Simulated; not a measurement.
**CsNdBr4: one candidate of a structure search**

Aim: relax a trial structure of CsNdBr4 and see where it ends.

Program: an electronic-structure code. Level of theory: DFT PBE, scalar-relativistic, plane waves, PAW; 4f electrons in the core of a trivalent norm-conserving potential. These are calculated values, not measurements.

1 further run of the same task is left out (it didn't finish).

### 1 The system as given

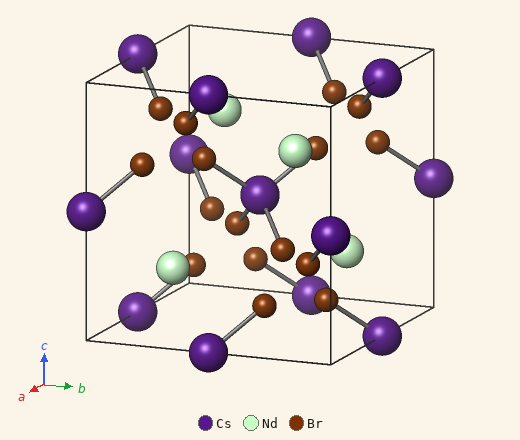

The starting structure, seen slightly off an axis (caesium purple, neodymium light green, bromine brown). The cell drawn here is the conventional one.

Structure file:

```xyz
6
Lattice="0.0000 5.7610 5.7610 5.7610 0.0000 5.7610 5.7610 5.7610 0.0000" Properties=species:S:1:pos:R:3 pbc="T T T"
Cs    5.7610    5.7610    5.7610
Nd    2.8805    2.8805    2.8805
Br    7.6171    7.6171    7.6171
Br    3.9049    3.9049    7.6171
Br    3.9049    7.6171    3.9049
Br    7.6171    3.9049    3.9049
```

A structure generator made this guess: random cell by space group and Wyckoff sites (F-43m, No. 216). The dimensions are guesses.

### 2 The guess as it stands, on a coarse mesh

Input file input.yaml:

```yaml
crystal:
  lattice:
    - [0.0, 5.76100977, 5.76100977]
    - [5.76100977, 0.0, 5.76100977]
    - [5.76100977, 5.76100977, 0.0]
  atoms:
    - { symbol: Cs, position: [0.5, 0.5, 0.5] }
    - { symbol: Nd, position: [0.25, 0.25, 0.25] }
    - { symbol: Br, position: [0.66109057, 0.66109057, 0.66109057] }
    - { symbol: Br, position: [0.66109057, 0.66109057, 0.01672829] }
    - { symbol: Br, position: [0.66109057, 0.01672829, 0.66109057] }
    - { symbol: Br, position: [0.01672829, 0.66109057, 0.66109057] }
basis:
  ecutwfc: 660
kpoints:
  mp_grid: { grid: [4, 4, 4] }
hamiltonian:
  xc: pbe
  pseudopotentials:
    kind: paw
    paw: { Nd: "pseudopotentials/pbe/nc/lanthanide_3plus/Nd.nc.paw" }
scf:
  occupations: { method: gaussian, width: 0.1 }
  lower_state_search: "off"
output:
  forces: true
  stress: true
  eigenvalues: true
```

The run is started by

```
$ dft run input.yaml --threads 1 --pin off --max-ram 2560MiB --backend cpu --events-out ev --progress --plain --runs-dir out
```

Log, shortened:

```text
Warning: RAYON_NUM_THREADS=1 ignored (pool sized by the plan → 1); use --threads N
Nd: read from a norm-conserving record beside PAW files; such a site has no one-centre terms, and under a hybrid no exact exchange with its core (scaled_semilocal), whatever hamiltonian.pseudopotentials.frozen_core_exchange says
[...]
Pseudopotentials: kind: paw
Pseudopotential: Cs, paw, valence charge 9, recommended cutoff 420 eV (normal), Cs.paw
Pseudopotential: Nd, nc, valence charge 11, recommended cutoff 653.07327 eV (normal), <dir>
Pseudopotential: Br, paw, valence charge 7, recommended cutoff 420 eV (normal), Br.paw
Functional definition: PBE
[...]
Crystal: 6 atoms, lattice volume = 382.407 Å³
[...]
SCF converged after 22 iterations
Free energy (F): -17841.124955 eV
[...]
E sigma→0 (E₀):  -17841.108201 eV
Entropy (-TS):   -0.033508 eV (-5.585 meV/atom)
Fermi energy:    0.870124 eV
[...]
--- Forces (eV/Å), atoms counted from 1 ---
  atom   1  Cs     0.00000000    -0.00000000    -0.00000000
  atom   2  Nd     0.00000000    -0.00000000     0.00000000
  atom   3  Br    -1.33831937    -1.33831937    -1.33831937
  atom   4  Br     1.33831937     1.33831937    -1.33831937
  atom   5  Br     1.33831937    -1.33831937     1.33831937
  atom   6  Br    -1.33831937     1.33831937     1.33831937
[...]
--- Stress (GPa, compression-positive) ---
        1.491340      -0.000000      -0.000000
       -0.000000       1.491340       0.000000
       -0.000000       0.000000       1.491340
  P = ⅓ Tr σ = 1.4913 GPa (14.913 kbar)
--- Band table (eV; the first three rows and the last of 8) ---
[...]
```

It took 45 s on 1 thread of Arm Neoverse V1, shared host; peak memory 0.73 GiB.

The probe gives pressure 1.5 GPa, largest force 2.32 eV/Å, gap on this mesh none (metal). A cheap, loose relaxation comes first.

[end of part 1 of 3]
